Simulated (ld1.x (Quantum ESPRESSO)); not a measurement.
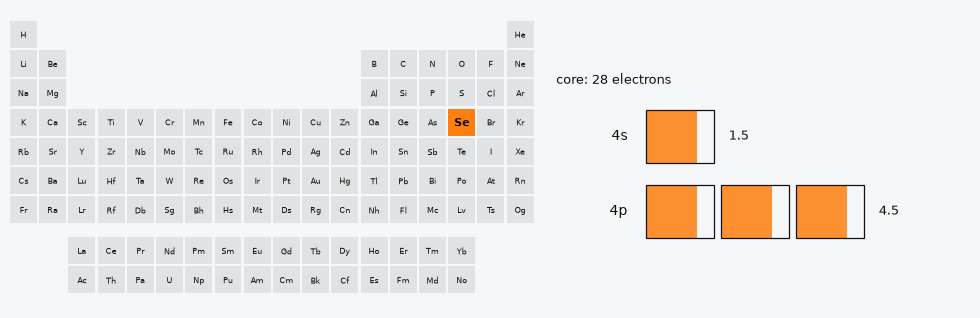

Fig. 1: Left, the place of selenium in the periodic table; right, the valence shells of the reference configuration: a box for each of the 2l + 1 orbitals, shaded by the share of the shell that is filled, with the electron count at the right.

# Run report: Se, pseudopotential generation (part 1 of 2)

- system: selenium (Se, Z = 34), core [Ar] 3d10, reference valence 4s1.5 4p4.5, valence charge 6.
- method: TM potential, revPBE, scalar-relativistic, made with ld1.x (Quantum ESPRESSO) 7.5

## The input
```
 &input
   title='Se', zed=34., rel=1, dft='REVPBE', iswitch=3,
   config='[Ar] 3d10 4s1.5 4p4.5 4d-2',
   nld=3, rlderiv=1.80, eminld=-3.0, emaxld=5.0, deld=0.02
 /
 &inputp
   pseudotype=2, tm=.true., lloc=0,
   nlcc=.true., new_core_ps=.true.,
   file_pseudopw='Se.UPF', file_wfcaegen='ae.wfc', file_wfcncgen='nc.wfc', file_beta='beta', file_chi='chi'
 /
3
4P  2  1   4.50   0.00  1.65  1.65  0.0
4D  3  2  -2.00  -0.15  1.60  1.60  0.0
4S  1  0   1.50   0.00  1.30  1.30  0.0
 &test
   configts(1)='4s1.5 4p4.5'
 /
```

## Input of the test run
```
 &input
   title='Se', zed=34., rel=1, dft='REVPBE', iswitch=2,
   config='[Ar] 3d10 4s1.5 4p4.5 4d-2'
 /
 &test
   file_pseudo='Se.UPF', nconf=8,
   configts(1)='4s1.5 4p4.5',
   configts(2)='4s2 4p4',
   configts(3)='4s2 4p3',
   configts(4)='4s2 4p2',
   configts(5)='4s1 4p5',
   configts(6)='4s0 4p6',
   configts(7)='4s2 4p0',
   configts(8)='4s2 4p1'
 /
```

Launched with:
```bash
ld1.x < Se.in > Se.out
```

## The program's output
```
     Program LD1 v.7.5
     --------------------------- All-electron run ----------------------------

     Se
     scalar relativistic calculation

     atomic number is 34.00
     dft =REVPBE   lsd =0 sic =0 latt =0  beta=0.20 tr2=1.0E-14
     Exchange-correlation= REVPBE
                           (   1   4   4   4   0   0   0)
     mesh =1211 r(mesh) =  99.34906 a.u. xmin = -7.00 dx = 0.01250
     1 Ry =  13.60569312 eV, c = 137.03599908

     n l     nl                  e(Ry)          e(Ha)          e(eV)
     1 0     1S 1( 2.00)      -919.2300      -459.6150    -12506.7606
     2 0     2S 1( 2.00)      -118.1950       -59.0975     -1608.1253
     2 1     2P 1( 6.00)      -103.9490       -51.9745     -1414.2976
     3 0     3S 1( 2.00)       -15.7587        -7.8793      -214.4080
     3 1     3P 1( 6.00)       -11.3041        -5.6521      -153.8007
     3 2     3D 1(10.00)        -3.9597        -1.9798       -53.8740
     4 0     4S 1( 1.50)        -1.2969        -0.6485       -17.6457
     4 1     4P 1( 4.50)        -0.4988        -0.2494        -6.7869

     final scf error:  7.3E-15 reached in  39 iterations

     Etot =   -4859.871907 Ry,   -2429.935953 Ha,  -66121.925780 eV

     Ekin =    4959.155062 Ry,    2479.577531 Ha,   67472.741919 eV
     Encl =  -11713.922945 Ry,   -5856.961473 Ha, -159376.040860 eV
     Eh   =    2070.793658 Ry,    1035.396829 Ha,   28174.583032 eV
     Exc  =    -175.897681 Ry,     -87.948841 Ha,   -2393.209871 eV

     normalization and overlap integrals

     s(1S/1S) =  1.000000  <r> =   0.0441  <r2> =    0.0026  r(max) =   0.0287
     s(2S/2S) =  1.000000  <r> =   0.1959  <r2> =    0.0453  r(max) =   0.1651
     s(2P/2P) =  1.000000  <r> =   0.1711  <r2> =    0.0359  r(max) =   0.1318
     s(3S/3S) =  1.000000  <r> =   0.5739  <r2> =    0.3791  r(max) =   0.5021
     s(3P/3P) =  1.000000  <r> =   0.5894  <r2> =    0.4075  r(max) =   0.5021
     s(3D/3D) =  1.000000  <r> =   0.6298  <r2> =    0.4962  r(max) =   0.4544
     s(4S/4S) =  1.000000  <r> =   1.7893  <r2> =    3.6784  r(max) =   1.5085
     s(4P/4P) =  1.000000  <r> =   2.2764  <r2> =    6.1230  r(max) =   1.7970

     ------------------------ End of All-electron run ------------------------

     --------------------- Generating NC pseudopotential ---------------------

      Generating local pot.: lloc=0, matching radius rcloc =   1.3000

      Computing core charge for nlcc:

       r > 1.16 : true rho core
      Core charge pseudized with two Bessel functions
      Integrated core pseudo-charge :  10.71

      Wfc   4P  rcut= 1.646  Using Troullier-Martins method

      Wfc   4D  rcut= 1.606  Using Troullier-Martins method

     ------------------- End of pseudopotential generation -------------------

     --------------------------- All-electron run ----------------------------

     Se
     scalar relativistic calculation

     atomic number is 34.00
     dft =REVPBE   lsd =0 sic =0 latt =0  beta=0.20 tr2=1.0E-14
     Exchange-correlation= REVPBE
                           (   1   4   4   4   0   0   0)
     mesh =1211 r(mesh) =  99.34906 a.u. xmin = -7.00 dx = 0.01250
     1 Ry =  13.60569312 eV, c = 137.03599908

     n l     nl                  e(Ry)          e(Ha)          e(eV)
     1 0     1S 1( 2.00)      -919.2300      -459.6150    -12506.7606
     2 0     2S 1( 2.00)      -118.1950       -59.0975     -1608.1253
     2 1     2P 1( 6.00)      -103.9490       -51.9745     -1414.2976
     3 0     3S 1( 2.00)       -15.7587        -7.8793      -214.4080
     3 1     3P 1( 6.00)       -11.3041        -5.6521      -153.8007
     3 2     3D 1(10.00)        -3.9597        -1.9798       -53.8740
     4 0     4S 1( 1.50)        -1.2969        -0.6485       -17.6457
     4 1     4P 1( 4.50)        -0.4988        -0.2494        -6.7869

     final scf error:  7.3E-15 reached in  39 iterations

     Etot =   -4859.871907 Ry,   -2429.935953 Ha,  -66121.925780 eV

     Ekin =    4959.155062 Ry,    2479.577531 Ha,   67472.741919 eV
     Encl =  -11713.922945 Ry,   -5856.961473 Ha, -159376.040860 eV
     Eh   =    2070.793658 Ry,    1035.396829 Ha,   28174.583032 eV
     Exc  =    -175.897681 Ry,     -87.948841 Ha,   -2393.209871 eV

     normalization and overlap integrals

     s(1S/1S) =  1.000000  <r> =   0.0441  <r2> =    0.0026  r(max) =   0.0287
     s(2S/2S) =  1.000000  <r> =   0.1959  <r2> =    0.0453  r(max) =   0.1651
     s(2P/2P) =  1.000000  <r> =   0.1711  <r2> =    0.0359  r(max) =   0.1318
     s(3S/3S) =  1.000000  <r> =   0.5739  <r2> =    0.3791  r(max) =   0.5021
     s(3P/3P) =  1.000000  <r> =   0.5894  <r2> =    0.4075  r(max) =   0.5021
     s(3D/3D) =  1.000000  <r> =   0.6298  <r2> =    0.4962  r(max) =   0.4544
     s(4S/4S) =  1.000000  <r> =   1.7893  <r2> =    3.6784  r(max) =   1.5085
     s(4P/4P) =  1.000000  <r> =   2.2764  <r2> =    6.1230  r(max) =   1.7970

     ------------------------ End of All-electron run ------------------------

     Computing logarithmic derivative in   1.80834
     Computing logarithmic derivative in   1.80834
     Computing the partial wave expansion
       no projector for channel:   0
     R is outside the sphere for l=    1 j= 0.00
     R is outside the sphere for l=    2 j= 0.00

     ---------------------- Testing the pseudopotential ----------------------

     Se
     scalar relativistic calculation

     atomic number is 34.00   valence charge is  6.00
     dft =REVPBE   lsd =0 sic =0 latt =0  beta=0.20 tr2=1.0E-14
     mesh =1211 r(mesh) =  99.34906 xmin = -7.00 dx = 0.01250

     n l     nl             e AE (Ry)        e PS (Ry)    De AE-PS (Ry)
     1 0     4S   1( 1.50)       -1.29694       -1.29694        0.00000
     2 1     4P   1( 4.50)       -0.49883       -0.49883       -0.00000

     eps = 5.6E-15  iter =  7

     Etot =   -4859.871907 Ry,   -2429.935953 Ha,  -66121.925780 eV
     Etotps =   -41.514187 Ry,     -20.757094 Ha,    -564.829295 eV

     Ekin =       6.319683 Ry,       3.159841 Ha,      85.983664 eV
     Encl =     -35.299338 Ry,     -17.649669 Ha,    -480.271966 eV
     Ehrt =      15.139331 Ry,       7.569666 Ha,     205.981093 eV
     Ecxc =     -27.700840 Ry,     -13.850420 Ha,    -376.889129 eV
     (Ecc =     -23.125087 Ry,     -11.562543 Ha,    -314.632837 eV)
     Epseu=       0.026977 Ry,       0.013489 Ha,       0.367043 eV

     ---------------------- End of pseudopotential test ----------------------
```

## Output of the test run (extracts)
```
     ---------------------- Testing the pseudopotential ----------------------

     Se
     scalar relativistic calculation

     atomic number is 34.00   valence charge is  6.00
     dft =REVPBE   lsd =0 sic =0 latt =0  beta=0.20 tr2=1.0E-14
     mesh =1211 r(mesh) =  99.34906 xmin = -7.00 dx = 0.01250

     n l     nl             e AE (Ry)        e PS (Ry)    De AE-PS (Ry)
     1 0     4S   1( 1.50)       -1.29694       -1.29694        0.00000
     2 1     4P   1( 4.50)       -0.49883       -0.49883       -0.00000

     eps = 8.4E-15  iter =  6

     Etot =   -4859.871907 Ry,   -2429.935953 Ha,  -66121.925780 eV
     Etotps =   -41.514187 Ry,     -20.757094 Ha,    -564.829294 eV

     Ekin =       6.319683 Ry,       3.159841 Ha,      85.983664 eV
     Encl =     -35.299338 Ry,     -17.649669 Ha,    -480.271965 eV
     Ehrt =      15.139331 Ry,       7.569666 Ha,     205.981092 eV
     Ecxc =     -27.700840 Ry,     -13.850420 Ha,    -376.889129 eV
     (Ecc =     -23.125087 Ry,     -11.562543 Ha,    -314.632837 eV)
     Epseu=       0.026977 Ry,       0.013489 Ha,       0.367043 eV

     ---------------------- End of pseudopotential test ----------------------

     ---------------------- Testing the pseudopotential ----------------------

     Se
     scalar relativistic calculation

     atomic number is 34.00   valence charge is  6.00
     dft =REVPBE   lsd =0 sic =0 latt =0  beta=0.20 tr2=1.0E-14
     mesh =1211 r(mesh) =  99.34906 xmin = -7.00 dx = 0.01250

     n l     nl             e AE (Ry)        e PS (Ry)    De AE-PS (Ry)
     1 0     4S   1( 2.00)       -1.26621       -1.26551       -0.00069
     2 1     4P   1( 4.00)       -0.47568       -0.47559       -0.00009

     eps = 9.8E-15  iter = 15

     Etot =   -4860.269050 Ry,   -2430.134525 Ha,  -66127.329195 eV
     Etotps =   -41.911206 Ry,     -20.955603 Ha,    -570.231014 eV
     dEtot_ae =      -0.397144 Ry
     dEtot_ps =      -0.397019 Ry,   Delta E=      -0.000125 Ry

     Ekin =       6.057580 Ry,       3.028790 Ha,      82.417581 eV
     Encl =     -35.519181 Ry,     -17.759590 Ha,    -483.263074 eV
     Ehrt =      15.296296 Ry,       7.648148 Ha,     208.116709 eV
     Ecxc =     -27.769995 Ry,     -13.884997 Ha,    -377.830024 eV
     (Ecc =     -23.125087 Ry,     -11.562543 Ha,    -314.632837 eV)
     Epseu=       0.024092 Ry,       0.012046 Ha,       0.327794 eV

     ---------------------- End of pseudopotential test ----------------------

     ---------------------- Testing the pseudopotential ----------------------

     Se
     scalar relativistic calculation

     atomic number is 34.00   valence charge is  6.00
     dft =REVPBE   lsd =0 sic =0 latt =0  beta=0.20 tr2=1.0E-14
     mesh =1211 r(mesh) =  99.34906 xmin = -7.00 dx = 0.01250

     n l     nl             e AE (Ry)        e PS (Ry)    De AE-PS (Ry)
     1 0     4S   1( 2.00)       -1.96981       -1.96970       -0.00012
     2 1     4P   1( 3.00)       -1.12932       -1.12950        0.00018

     eps = 4.3E-16  iter = 11

     Etot =   -4859.474865 Ry,   -2429.737433 Ha,  -66116.523753 eV
     Etotps =   -41.116893 Ry,     -20.558447 Ha,    -559.423833 eV
     dEtot_ae =       0.397042 Ry
     dEtot_ps =       0.397294 Ry,   Delta E=      -0.000252 Ry

     Ekin =       5.550600 Ry,       2.775300 Ha,      75.519767 eV
     Encl =     -30.930537 Ry,     -15.465268 Ha,    -420.831392 eV
     Ehrt =      11.432140 Ry,       5.716070 Ha,     155.542194 eV
     Ecxc =     -27.188588 Ry,     -13.594294 Ha,    -369.919581 eV
     (Ecc =     -23.125087 Ry,     -11.562543 Ha,    -314.632837 eV)
     Epseu=       0.019490 Ry,       0.009745 Ha,       0.265178 eV

     ---------------------- End of pseudopotential test ----------------------

     ---------------------- Testing the pseudopotential ----------------------

     Se
     scalar relativistic calculation

     atomic number is 34.00   valence charge is  6.00
     dft =REVPBE   lsd =0 sic =0 latt =0  beta=0.20 tr2=1.0E-14
     mesh =1211 r(mesh) =  99.34906 xmin = -7.00 dx = 0.01250

     n l     nl             e AE (Ry)        e PS (Ry)    De AE-PS (Ry)
     1 0     4S   1( 2.00)       -2.76105       -2.76266        0.00161
     2 1     4P   1( 2.00)       -1.86747       -1.86857        0.00110

     eps = 1.8E-16  iter =  9

     Etot =   -4857.982752 Ry,   -2428.991376 Ha,  -66096.222521 eV
     Etotps =   -39.623978 Ry,     -19.811989 Ha,    -539.111684 eV
     dEtot_ae =       1.889155 Ry
     dEtot_ps =       1.890210 Ry,   Delta E=      -0.001055 Ry

     Ekin =       4.725305 Ry,       2.362653 Ha,      64.291050 eV
     Encl =     -25.658747 Ry,     -12.829374 Ha,    -349.105040 eV
     Ehrt =       7.809489 Ry,       3.904744 Ha,     106.253508 eV
     Ecxc =     -26.513287 Ry,     -13.256643 Ha,    -360.731642 eV
     (Ecc =     -23.125087 Ry,     -11.562543 Ha,    -314.632837 eV)
     Epseu=       0.013262 Ry,       0.006631 Ha,       0.180440 eV

     ---------------------- End of pseudopotential test ----------------------

     ---------------------- Testing the pseudopotential ----------------------

     Se
     scalar relativistic calculation

     atomic number is 34.00   valence charge is  6.00
     dft =REVPBE   lsd =0 sic =0 latt =0  beta=0.20 tr2=1.0E-14
     mesh =1211 r(mesh) =  99.34906 xmin = -7.00 dx = 0.01250

     n l     nl             e AE (Ry)        e PS (Ry)    De AE-PS (Ry)
     1 0     4S   1( 1.00)       -1.32657       -1.32738        0.00082
     2 1     4P   1( 5.00)       -0.52121       -0.52135        0.00013

     eps = 7.5E-15  iter = 11

     Etot =   -4859.471061 Ry,   -2429.735531 Ha,  -66116.471998 eV
     Etotps =   -41.113141 Ry,     -20.556570 Ha,    -559.372779 eV
     dEtot_ae =       0.400846 Ry
     dEtot_ps =       0.401046 Ry,   Delta E=      -0.000201 Ry

     Ekin =       6.590828 Ry,       3.295414 Ha,      89.672780 eV
     Encl =     -35.092479 Ry,     -17.546239 Ha,    -477.457498 eV
     Ehrt =      14.992367 Ry,       7.496184 Ha,     203.981545 eV
     Ecxc =     -27.633642 Ry,     -13.816821 Ha,    -375.974850 eV
     (Ecc =     -23.125087 Ry,     -11.562543 Ha,    -314.632837 eV)
     Epseu=       0.029785 Ry,       0.014892 Ha,       0.405244 eV

     ---------------------- End of pseudopotential test ----------------------
```

(Continued in part 2.) Outcome of the run: generated, with a ghost state.

The calculation behind this took 1.1 s of wall time on one thread (processor not recorded).
